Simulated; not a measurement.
## What ScIr3C (Pm-3m) distorts into

Which phase does ScIr3C (Pm-3m) fall into along its unstable mode, and how much energy does it gain?

Program: an electronic-structure code. Level of theory: DFT PBEsol, scalar-relativistic, plane waves, PAW; PAW set soft_1. Results are calculated unless marked as measured.

## 1. Set-up

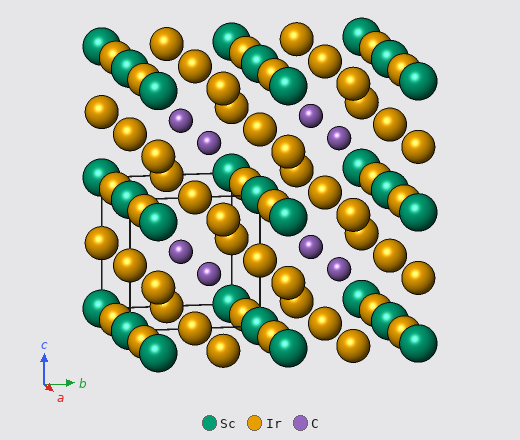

The cell as given, slightly off an axis (scandium teal, iridium orange, carbon purple). 2×2×2 cells are drawn. Some periodic images of atoms are drawn too.

## 2. Phonons on a q mesh

The cell comes from relaxations at this level that are not shown. Stability and thermal properties need the whole zone. Linear response on a 4×4×4 q mesh gives force constants as far as a supercell of that size would.

File input.yaml:

```yaml
crystal:
  lattice:
    - [4.5845517381, 0.0, 0.0]
    - [0.0, 4.5845517381, 0.0]
    - [0.0, 0.0, 4.5845517381]
  atoms:
    - { symbol: Sc, position: [0.0, 0.0, 0.0] }
    - { symbol: Ir, position: [0.5, 0.0, 0.0] }
    - { symbol: Ir, position: [0.0, 0.5, 0.0] }
    - { symbol: Ir, position: [0.0, 0.0, 0.5] }
    - { symbol: C, position: [0.5, 0.5, 0.5] }
kpoints:
  mp_grid: { grid: [8, 8, 8] }
hamiltonian:
  xc: pbesol
  pseudopotentials: { kind: paw, paw: { folder: soft_1 }, xc_functional: pbe }
scf:
  occupations: { method: methfessel_paxton, width: 0.2 }
output:
  eigenvalues: true
phonons:
  method: dfpt
  qmesh: [4, 4, 4]
  temperatures: { t_max: 1000, t_step: 50 }
  qpath:
    path:
      - [[0.0, 0.0, 0.0], [0.0, 0.5, 0.0], [0.5, 0.5, 0.0], [0.0, 0.0, 0.0], [0.5, 0.5, 0.5], [0.0, 0.5, 0.0]]
      - [[0.5, 0.5, 0.5], [0.5, 0.5, 0.0]]
    npoints: 10
```

Run with:

```
dft run input.yaml --threads 4 --pin off --max-ram 10240MiB --backend cpu --events-out ev --progress --plain --runs-dir out
```

Numbers of over 12 decimals in the logs are rounded to 6 here.

Log:

```text
Engine: dft, x86_64-unknown-linux-gnu
Pseudopotentials: kind: paw
Pseudopotential: Sc, paw, valence charge 11, recommended cutoff 420 eV (normal), soft_1/Sc.paw
Pseudopotential: Ir, paw, valence charge 17, recommended cutoff 420 eV (normal), soft_1/Ir.paw
Pseudopotential: C, paw, valence charge 4, recommended cutoff 420 eV (normal), soft_1/C.paw
Functional definition: PBEsol
  exchange = pbesol_x
  correlation = pbesol_c
Crystal: 5 atoms, lattice volume = 96.359 Å³
Basis set: ecut = 420 eV, 1863 PW (Γ), exchange–correlation on 64×64×64 points (8 copies of the dense FFT grid, shifted against one another)
Bands: 40, of which v1, the nominal top of the filled ones, is band 33 counted from 1 (32 counted from 0)
Symmetry: 48 space group operations
k-points: 35 of 512
Non-local potential: Sc, projectors of the file, l = 0: 3, l = 1: 2, l = 2: 3, l = 3: 1
Non-local potential: Ir, projectors of the file, l = 0: 3, l = 1: 2, l = 2: 2, l = 3: 1
Non-local potential: C, projectors of the file, l = 0: 2, l = 1: 2, l = 2: 1
PAW form: soft (Blöchl's): semilocal exchange-correlation on the pseudo side does not see the compensation charge
PAW frozen core: Sc, regenerated for the run's functional, and the local potential with it (the file was generated under x = pbe(κ = 0.804, μ = 0.219515), c = pbe(β = 0.066725))
PAW frozen core: Ir, regenerated for the run's functional, and the local potential with it (the file was generated under x = pbe(κ = 0.804, μ = 0.219515), c = pbe(β = 0.066725))
PAW frozen core: C, regenerated for the run's functional, and the local potential with it (the file was generated under x = pbe(κ = 0.804, μ = 0.219515), c = pbe(β = 0.066725))
PAW one-centre angular grid: Sc, 590 points (default); XC on 64 Gauss nodes
PAW one-centre angular grid: Ir, 590 points (default); XC on 64 Gauss nodes
PAW one-centre angular grid: C, 110 points (default); XC on 64 Gauss nodes
Initial density: superposition of atomic densities (chi_scale 0.1, normalization cell), built separately for each of the 2 bonded fragments (scf.initial_density.interfragment_charge_transfer: auto; true builds it for the cell as a whole; a typed value also counts as a typed key of the start: scf.initial_density.chi_scale says what that changes, if anything)
Initial wavefunctions: pseudopotential atomic-orbital guess
Functional: x = pbesol(κ = 0.804, μ = 0.123457), c = pbesol(β = 0.046)
SCF iter   1: F=—  HF=-37750.698759 eV  |F-HF|=—  |Δ(HF+E_count)|=         —  Δρ=1.33e-1  dr2=4.49e1  ethr=3.10e-3  ⟨swp⟩=4.9  Hψ=4571  notcnv=0
preconditioner: auto → Kerker (q_TF=auto, 2.562 Å⁻¹)  [metal: Δε(μ)=0.012 eV  Ē_g=4.388 eV  σ=0.200 eV  W_gap=0.05  n_scr=26 (ndim 8)  ℏωp=22.1 eV  f_vac=0.000  D(μ)=7.45/eV (n_scr^D=80)]
SCF iter   2: F=—  HF=-37746.247058 eV  |F-HF|=—  |Δ(HF+E_count)|=    4.45e0  S|Δr|=    0.00e0  Δρ=6.99e-2  dr2=1.39e1  ethr=3.10e-3  ⟨swp⟩=6.0  Hψ=8567  notcnv=0
automatic band count: the SCF goes on with 47 bands, as 40 were too few: they end inside the smearing window of the response
SCF iter   3: F=—  HF=-37744.337720 eV  |F-HF|=—  |Δ(HF+E_count)|=    1.91e0  S|Δr|=    0.00e0  Δρ=4.87e-2  dr2=4.23e0  ethr=3.10e-3  ⟨swp⟩=2.3  Hψ=2779  notcnv=0  defer=157
SCF iter   4: F=—  HF=-37743.995532 eV  |F-HF|=—  |Δ(HF+E_count)|=   3.42e-1  S|Δr|=    0.00e0  Δρ=2.91e-2  dr2=1.53e0  ethr=3.10e-3  ⟨swp⟩=1.9  Hψ=2032  notcnv=0  defer=113
SCF iter   5: F=—  HF=-37743.774081 eV  |F-HF|=—  |Δ(HF+E_count)|=   2.21e-1  S|Δr|=    0.00e0  Δρ=7.48e-3  dr2=9.10e-2  ethr=2.31e-3  ⟨swp⟩=2.0  Hψ=2191  notcnv=0  defer=113
SCF iter   6: F=—  HF=-37743.761106 eV  |F-HF|=—  |Δ(HF+E_count)|=   1.30e-2  S|Δr|=    0.00e0  Δρ=1.08e-3  dr2=1.19e-3  ethr=1.38e-4  ⟨swp⟩=1.6  Hψ=1766  notcnv=0  defer=112
SCF iter   7: F=—  HF=-37743.761392 eV  |F-HF|=—  |Δ(HF+E_count)|=   2.86e-4  S|Δr|=    0.00e0  Δρ=8.47e-4  dr2=1.42e-3  ethr=1.81e-6  ⟨swp⟩=2.1  Hψ=2184  notcnv=0  defer=112
SCF iter   8: F=—  HF=-37743.761255 eV  |F-HF|=—  |Δ(HF+E_count)|=   1.37e-4  S|Δr|=    0.00e0  Δρ=4.13e-4  dr2=3.34e-4  ethr=1.81e-6  ⟨swp⟩=1.3  Hψ=1537  notcnv=0  defer=112
SCF iter   9: F=—  HF=-37743.761214 eV  |F-HF|=—  |Δ(HF+E_count)|=   4.13e-5  S|Δr|=    0.00e0  Δρ=2.31e-5  dr2=7.06e-7  ethr=5.06e-7  ⟨swp⟩=1.5  Hψ=1551  notcnv=0  defer=112
SCF iter  10: F=—  HF=-37743.761219 eV  |F-HF|=—  |Δ(HF+E_count)|=   5.66e-6  S|Δr|=    0.00e0  Δρ=5.00e-6  dr2=2.35e-8  ethr=1.07e-9  ⟨swp⟩=2.1  Hψ=2181  notcnv=0  defer=112
SCF iter  11: F=—  HF=-37743.761219 eV  |F-HF|=—  |Δ(HF+E_count)|=  3.64e-10  S|Δr|=    0.00e0  Δρ=1.42e-6  dr2=2.33e-9  ethr=3.55e-11  ⟨swp⟩=2.0  Hψ=2131  notcnv=0  defer=112
SCF iter  12: F=—  HF=-37743.761219 eV  |F-HF|=—  |Δ(HF+E_count)|=  1.16e-10  S|Δr|=    0.00e0  Δρ=3.93e-7  dr2=1.48e-10  ethr=3.54e-12  ⟨swp⟩=2.0  Hψ=2165  notcnv=0  defer=112
SCF iter  13: F=-37743.761219 eV  HF=-37743.761219 eV  |F-HF|=7.28e-12  |Δ(HF+E_count)|=  7.28e-12  S|Δr|=    0.00e0  Δρ=7.76e-8  dr2=6.93e-12  ethr=1.00e-12  ⟨swp⟩=10.4  Hψ=7848  notcnv=0
SCF 1 converged in 13 iterations: F = -37743.761219 eV  dr2 = 6.93e-12
  greatest PAW one-centre occupation: 1.000 electrons in one spin orbital (limit 2), on the Ir atom at site 3 (counted from 0), in its partial waves of l = 0
Initial density: read from a saved state, or passed on in memory by an earlier SCF of this step, an earlier step, the calling program or the single point that the run made first
iter 1 solved again at ethr=3.41e-7 eV; its pass at ethr=3.10e-3 eV (dr2=2.25e-4 eV) is discarded
SCF iter   1: F=—  HF=-37743.761221 eV  |F-HF|=—  |Δ(HF+E_count)|=         —  Δρ=1.27e-6  dr2=1.23e-9  ethr=3.41e-7  ⟨swp⟩=3.0  Hψ=8021  notcnv=0
eigensolver tolerance schedule: the retry pair's looser diagonalisation over-reported the residual by 182475.45 of it (diagonalisation noise at an unbounded share of the residual, at the tolerance the schedule requests for it); recorded, not acted on — ethr = c·dr2/N_el stays at c = 1.0e-1
preconditioner: auto → Kerker (q_TF=auto, 2.562 Å⁻¹)  [metal: Δε(μ)=0.019 eV  Ē_g=4.335 eV  σ=0.200 eV  W_gap=0.08  n_scr=26 (ndim 8)  ℏωp=22.1 eV  f_vac=0.000  D(μ)=6.72/eV (n_scr^D=80)]
SCF iter   2: F=—  HF=-37743.761219 eV  |F-HF|=—  |Δ(HF+E_count)|=   2.22e-6  S|Δr|=    0.00e0  Δρ=7.76e-7  dr2=3.34e-10  ethr=1.87e-12  ⟨swp⟩=3.5  Hψ=3760  notcnv=0
SCF iter   3: F=—  HF=-37743.761219 eV  |F-HF|=—  |Δ(HF+E_count)|=  5.09e-11  S|Δr|=    0.00e0  Δρ=4.75e-7  dr2=1.45e-10  ethr=1.00e-12  ⟨swp⟩=1.0  Hψ=1400  notcnv=0
SCF iter   4: F=—  HF=-37743.761219 eV  |F-HF|=—  |Δ(HF+E_count)|=  3.64e-11  S|Δr|=    0.00e0  Δρ=2.36e-7  dr2=4.44e-11  ethr=1.00e-12  ⟨swp⟩=1.0  Hψ=1400  notcnv=0
SCF iter   5: F=-37743.761219 eV  HF=-37743.761219 eV  |F-HF|=1.46e-11  |Δ(HF+E_count)|=    0.00e0  S|Δr|=    0.00e0  Δρ=1.09e-7  dr2=9.70e-12  ethr=1.00e-12  ⟨swp⟩=1.1  Hψ=2961  notcnv=0
SCF 2 converged in 5 iterations: F = -37743.761219 eV  dr2 = 9.70e-12
phonons: the bands overlap, so this run is a metal and interpolates without the dipole-dipole term. If the crystal is really an insulator or semiconductor, its LO-TO splitting is missing
NSCF: frozen V_eff on 35 k-points
NSCF: frozen V_eff on 125 k-points
DFPT response loops at q = (0, 0, 0) (fractional): preconditioner auto → Kerker (q_TF=auto, 2.562 Å⁻¹) (partly filled bands, converged f_vac=0.000); β = 1.00, the filter's whole step (`scf.mixing.beta` (0.50) is not read by the response loops under this deck's `scf.mixing.preconditioner`; to damp them name `kerker` or `kerker_dos`, under which they read `scf.mixing.beta`, and type it under 1.00, their step now; both keys bind the ground state too); Broyden in place of MSR1
NSCF: frozen V_eff on 400 k-points
DFPT response loops at q = (0, 0, 0.25) (fractional): mixed as the last ones told, above
NSCF: frozen V_eff on 250 k-points
DFPT response loops at q = (0, 0, -0.5) (fractional): mixed as the last ones told, above
NSCF: frozen V_eff on 640 k-points
DFPT response loops at q = (0, 0.25, 0.25) (fractional): mixed as the last ones told, above
NSCF: frozen V_eff on 400 k-points
DFPT response loops at q = (0, 0.25, -0.5) (fractional): mixed as the last ones told, above
NSCF: frozen V_eff on 250 k-points
DFPT response loops at q = (0, -0.5, -0.5) (fractional): mixed as the last ones told, above
NSCF: frozen V_eff on 1024 k-points
DFPT response loops at q = (0.25, 0.25, 0.25) (fractional): mixed as the last ones told, above
NSCF: frozen V_eff on 640 k-points
DFPT response loops at q = (0.25, 0.25, -0.5) (fractional): mixed as the last ones told, above
NSCF: frozen V_eff on 400 k-points
DFPT response loops at q = (0.25, -0.5, -0.5) (fractional): mixed as the last ones told, above
NSCF: frozen V_eff on 250 k-points
DFPT response loops at q = (-0.5, -0.5, -0.5) (fractional): mixed as the last ones told, above
SCF converged after 13 iterations
Stability not checked: this state was not tested for a lower state beside it, because cold or Methfessel-Paxton smearing, or corrected tetrahedra, fill the levels in a way that the test cannot read (fill_not_monotonic; see scf.lower_state_search)
Free energy (F): -37743.761219 eV
Harris-Foulkes:  -37743.761219 eV  (|F-HF|=7.28e-12)
Internal energy: -37743.758062 eV  (E = F + TS)
E sigma→0 (E₀):  -37743.760430 eV
Entropy (-TS):   -0.003157 eV (-0.631 meV/atom)
Fermi energy:    12.038076 eV
--- Per-component energies (eV) ---
  E_band       = -955.083514
  E_kinetic    = 1914.233617
  E_local      = -7203.380043  (includes V_loc(G=0)·N_el)
  E_nonlocal   = 757.833554
  E_hartree    = 2764.601596
  E_xc         = -808.378570
  E_vxc        = -917.887520  (∫ρ·V_xc dr)
  E_paw        = -28456.535101  (= ΣΔE_a)
  E_vpaw       = -1035.087295  (= ΣTr[D̂ρ^β])
  E_aug_tail   = 0.001139  (compensation charges beyond the density's cutoff)
  E_ewald      = -6713.080425
  E_core_change = 0.946170  (= ΣΔE_core)
  E_smearing   = -0.003157  (= −TS)
  E_closure    = 0.000000  (closes the sum)
  Σ components = -37743.761219   (vs F -37743.761219, Δ=0.00e0)
--- Band table (eV; the first three rows and the last of 35) ---
  k-point 0: bands = [... 29 lower, 11.2721, 11.2721, 11.2721, 12.2565, 12.2565, 12.2565, 12.4898, 14.8396, ... 10 higher]
  k-point 1: bands = [... 29 lower, 11.4685, 11.6482, 11.6482, 12.1851, 12.1851, 12.2567, 12.3986, 14.5191, ... 10 higher]
  k-point 2: bands = [... 29 lower, 11.4352, 11.4352, 11.5985, 12.1271, 12.2571, 12.4354, 12.4354, 14.0850, ... 10 higher]
  k-point 34: bands = [... 29 lower, 11.1580, 11.7005, 11.7005, 12.2317, 12.2317, 12.2317, 13.6557, 14.1998, ... 10 higher]
--- Phonons (Γ-DFPT): 4 representative perturbations + reference (Σ response iterations 15) ---
  ASR residual: 5.163e-5 → 0.000e0 eV/Å²; symmetrization residual: 1.268e-6 eV/Å²
  ASR residual per site (eV/Å²): 2.70e-5 5.16e-5 5.16e-5 5.16e-5 4.03e-7
  Γ frequencies (cm⁻¹): -340.40 -340.40 -340.40 -133.54 -133.54 -133.54 -90.68 -90.68 -90.68 0.00 0.00 0.00 402.29 402.29 402.29
--- Phonons (arbitrary-q DFPT): 10 irreducible q on the 4×4×4 mesh ---
  q = [0.0000, 0.0000, 0.0000] (star 1, of the zone-centre solve; hermiticity 9.84e-8, symmetrization 6.31e-13): -340.40 -340.40 -340.40 -133.54 -133.54 -133.54 -90.68 -90.68 -90.68 -0.00 -0.00 0.00 402.29 402.29 402.29
  q = [0.0000, 0.0000, 0.2500] (star 6, 9 solved perturbations in 1560 linear systems a pass and spin channel, the states on 200 of 512 k-point pairs; hermiticity 1.10e-7, symmetrization 4.80e-13): -329.05 -329.05 -315.32 -132.85 -132.85 -108.64 -94.10 -91.16 -91.16 -42.18 -42.18 108.32 377.29 399.74 399.74
  q = [0.0000, 0.0000, -0.5000] (star 3, 9 solved perturbations in 975 linear systems a pass and spin channel, the states on 125 of 512 k-point pairs; hermiticity 1.60e-7, symmetrization 9.19e-9): -322.63 -322.63 -282.93 -133.56 -133.56 -102.85 -93.71 -93.71 -92.21 -62.45 -62.45 172.56 365.64 398.14 398.14
  q = [0.0000, 0.2500, 0.2500] (star 12, 9 solved perturbations in 2460 linear systems a pass and spin channel, the states on 320 of 512 k-point pairs; hermiticity 9.55e-8, symmetrization 8.49e-14): -331.10 -319.97 -307.96 -130.90 -106.07 -102.67 -93.12 -90.65 -89.75 -61.65 98.88 103.58 379.44 380.15 397.48
  q = [0.0000, 0.2500, -0.5000] (star 12, 15 solved perturbations on 200 of 512 k-point pairs; hermiticity 2.26e-7, symmetrization 1.13e-7): -325.74 -313.03 -301.75 -130.63 -100.09 -98.95 -95.53 -88.12 -83.64 -79.19 91.91 176.07 359.49 380.25 395.70
  q = [0.0000, -0.5000, -0.5000] (star 3, 9 solved perturbations in 975 linear systems a pass and spin channel, the states on 125 of 512 k-point pairs; hermiticity 1.27e-7, symmetrization 3.75e-9): -321.96 -321.96 -301.97 -129.02 -97.34 -97.34 -92.37 -92.37 -86.92 -77.27 177.24 181.31 357.09 357.09 393.99
  q = [0.2500, 0.2500, 0.2500] (star 8, 4 solved perturbations in 1376 linear systems a pass and spin channel, the states on 512 of 512 k-point pairs; hermiticity 7.27e-8, symmetrization 3.70e-13): -332.78 -332.78 -297.98 -102.73 -98.19 -98.19 -88.97 -88.00 -88.00 91.65 91.65 95.95 379.06 381.71 381.71
  q = [0.2500, 0.2500, -0.5000] (star 12, 9 solved perturbations in 2460 linear systems a pass and spin channel, the states on 320 of 512 k-point pairs; hermiticity 2.51e-7, symmetrization 3.01e-8): -335.79 -313.63 -313.31 -97.87 -93.26 -90.83 -87.10 -86.63 -79.96 81.09 82.66 178.86 354.14 379.53 381.68
  q = [0.2500, -0.5000, -0.5000] (star 6, 9 solved perturbations in 1560 linear systems a pass and spin channel, the states on 200 of 512 k-point pairs; hermiticity 2.56e-7, symmetrization 4.27e-8): -327.49 -327.49 -323.72 -89.87 -89.87 -82.23 -82.23 -79.51 -77.12 66.25 179.64 183.28 351.01 351.01 380.20
  q = [-0.5000, -0.5000, -0.5000] (star 1, 4 solved perturbations in 350 linear systems a pass and spin channel, the states on 125 of 512 k-point pairs; hermiticity 5.40e-8, symmetrization 2.70e-8): -336.91 -336.91 -336.91 -80.40 -80.40 -80.40 -69.54 -69.54 -69.54 183.08 183.08 185.38 347.09 347.09 347.09
  sum rule: each row above includes the acoustic sum rule's correction from the zone centre's row sums; it moved no ω² by more than (0.40 cm⁻¹)²
  mesh force constants: q→R imaginary residual 4.20e-19; ASR residual 5.163e-5 → 0.000e0 eV/Å²; symmetrization residual 1.954e-14 eV/Å²
  interpolated dispersion: 62 rows × 15 modes
  density of states and harmonic sums: on the 16×16×16 q-mesh, interpolated from the force constants of a 4×4×4 supercell (no non-analytic term)
  largest difference from the sums on the solved wave vectors: F 1.78e-2 eV, S 3.21e-5 and C_V 1.43e-5 eV/K
  zero-point energy: 0.086298 eV/cell   skipped modes (ω ≤ 0): 1638, of them read as no rigid motion or as one in doubt: 1635 (9.915e0 modes/cell left out, lowest -340.40 cm⁻¹)   left out of the sums: 6.61e-1 of the cell's modes: C_V's classical limit lies that fraction below 3 k_B per atom; for a crystal, a wire or a layer, F and S can be off by more, and a phonons.interpolated_qmesh denser along its periods is the remedy for the sampling
```

Elapsed: 21 min, on 4 threads of Intel Xeon Platinum 8488C (Sapphire Rapids), shared host; peak memory 4.5 GiB; 78 min of CPU time.

In the SCF lines HF is the Harris–Foulkes energy and dr2 the Hartree energy of the density residual, in eV; the loop may stop once dr2 is under the threshold and the program's other checks hold. Hψ counts applications of the Hamiltonian.

This step gave:

```
volume per atom                                         : 19.27 Å³
gap on the k-mesh                                       : 0 eV
sum-rule residual before enforcement                    : 5.16e-5 eV/Å²
lowest frequency on the path                            : -340.4 cm⁻¹
point group                                             : m-3m
highest frequency on the path or at a solved wavevector : 402.3 cm⁻¹
highest optical mode at the zone centre (no LO-TO term) : 402.3 cm⁻¹
lowest optical zone-centre mode                         : -340.4 cm⁻¹
lowest mode on the q mesh (acoustic modes at Γ apart)   : -340.4 cm⁻¹
```

Frequencies (cm⁻¹) solved at each irreducible wavevector; negative means imaginary. Frequencies by wavevector, by row:

| q in reciprocal lattice units | star | mode 1 | mode 2 | mode 3 | mode 4 | mode 13 | mode 14 | mode 15 |
| --- | --- | --- | --- | --- | --- | --- | --- | --- |
| 0 0 0 | 1 | -340.4 | -340.4 | -340.4 | -133.5 | 402.3 | 402.3 | 402.3 |
| 0 0 0.25 | 6 | -329.1 | -329.1 | -315.3 | -132.8 | 377.3 | 399.7 | 399.7 |
| 0 0 -0.5 | 3 | -322.6 | -322.6 | -282.9 | -133.6 | 365.6 | 398.1 | 398.1 |
| 0 0.25 0.25 | 12 | -331.1 | -320 | -308 | -130.9 | 379.4 | 380.1 | 397.5 |
| 0 0.25 -0.5 | 12 | -325.7 | -313 | -301.8 | -130.6 | 359.5 | 380.2 | 395.7 |
| 0 -0.5 -0.5 | 3 | -322 | -322 | -302 | -129 | 357.1 | 357.1 | 394 |
| 0.25 0.25 0.25 | 8 | -332.8 | -332.8 | -298 | -102.7 | 379.1 | 381.7 | 381.7 |
| 0.25 0.25 -0.5 | 12 | -335.8 | -313.6 | -313.3 | -97.9 | 354.1 | 379.5 | 381.7 |
| 0.25 -0.5 -0.5 | 6 | -327.5 | -327.5 | -323.7 | -89.9 | 351 | 351 | 380.2 |
| -0.5 -0.5 -0.5 | 1 | -336.9 | -336.9 | -336.9 | -80.4 | 347.1 | 347.1 | 347.1 |

Interpolated from a 4×4×4 q mesh. The phonon branches at the labelled points (cm⁻¹):

| point | branch 1 | branch 2 | branch 3 | branch 4 | branch 12 | branch 13 | branch 14 | branch 15 |
| --- | --- | --- | --- | --- | --- | --- | --- | --- |
| Γ | -340 | -340 | -340 | -134 | 0 | 402 | 402 | 402 |
| X | -323 | -323 | -283 | -134 | 173 | 366 | 398 | 398 |
| M | -322 | -322 | -302 | -129 | 181 | 357 | 357 | 394 |
| Γ | -340 | -340 | -340 | -134 | 0 | 402 | 402 | 402 |
| R | -337 | -337 | -337 | -80 | 185 | 347 | 347 | 347 |
| X | -323 | -323 | -283 | -134 | 173 | 366 | 398 | 398 |
| jump to R | -337 | -337 | -337 | -80 | 185 | 347 | 347 | 347 |
| M | -322 | -322 | -302 | -129 | 181 | 357 | 357 | 394 |

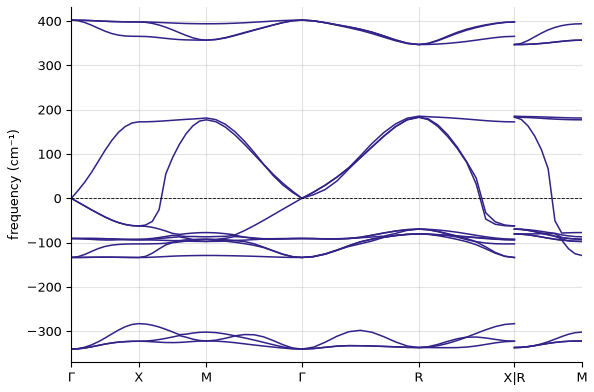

Phonon branches along the path.

Symmetry leaves 10 wavevectors to solve. The lowest mode among them, the acoustic zeros apart, lies at Γ and is imaginary, 340.4i cm⁻¹, so the energy falls along it.

## 3. The mode frozen in, largest atomic shift 0 Å

The mode followed lies at Γ with frequency 340.4i cm⁻¹ and is 3-fold degenerate, the softest among the wavevectors solved. At small amplitude the distorted cell has space group no. 160 by a symmetry search on the positions. The undistorted cell that holds it gives the zero of energy on the same k mesh.

input.yaml, the sections that differ from step 2:

```yaml
output:
  forces: true
  stress: true
  eigenvalues: true
# crystal, kpoints, hamiltonian, scf: as in step 2
# phonons: removed
```

Log:

```text
[...]
Crystal: 5 atoms, lattice volume = 96.359 Å³
Basis set: ecut = 420 eV, 1863 PW (Γ), exchange–correlation on 64×64×64 points (8 copies of the dense FFT grid, shifted against one another)
Bands: 40, of which v1, the nominal top of the filled ones, is band 33 counted from 1 (32 counted from 0)
Symmetry: 48 space group operations
[...]
k-points: 35 of 512
[...]
k-point 0: bands = [... 29 lower, 11.2721, 11.2721, 11.2721, 12.2565, 12.2565, 12.2565, 12.4898, 14.8396, ... 3 higher]
  k-point 1: bands = [... 29 lower, 11.4685, 11.6482, 11.6482, 12.1851, 12.1851, 12.2567, 12.3986, 14.5190, ... 3 higher]
  k-point 2: bands = [... 29 lower, 11.4352, 11.4352, 11.5985, 12.1271, 12.2571, 12.4353, 12.4353, 14.0849, ... 3 higher]
  k-point 34: bands = [... 29 lower, 11.1580, 11.7005, 11.7005, 12.2317, 12.2317, 12.2317, 13.6557, 14.1997, ... 3 higher]
[key lines of the parts left out:]
SCF converged after 10 iterations
Free energy (F): -37743.761219 eV
Fermi energy:    12.038049 eV
P = ⅓ Tr σ = 0.0066 GPa (0.066 kbar)
```

Run time: 2.5 s. Hardware: 4 threads; peak memory 0.49 GiB.

This step gave:

```yaml
pressure: 0.006550 GPa
energy_from_the_undistorted_cell: 0 meV/atom
```

The run ends at a pressure of 0.01 GPa.

(Part 1 of 3 ends here.)

[Logs are printed without paths, hosts, clocks, repeated set-up lines and the standing remarks that a program may print on its own settings, such as how far it seeks lower states.]

[Hosts, paths, dates, database ids (printed as entryN), source tags and the programs' standing remarks are cut or masked in the printed files.]
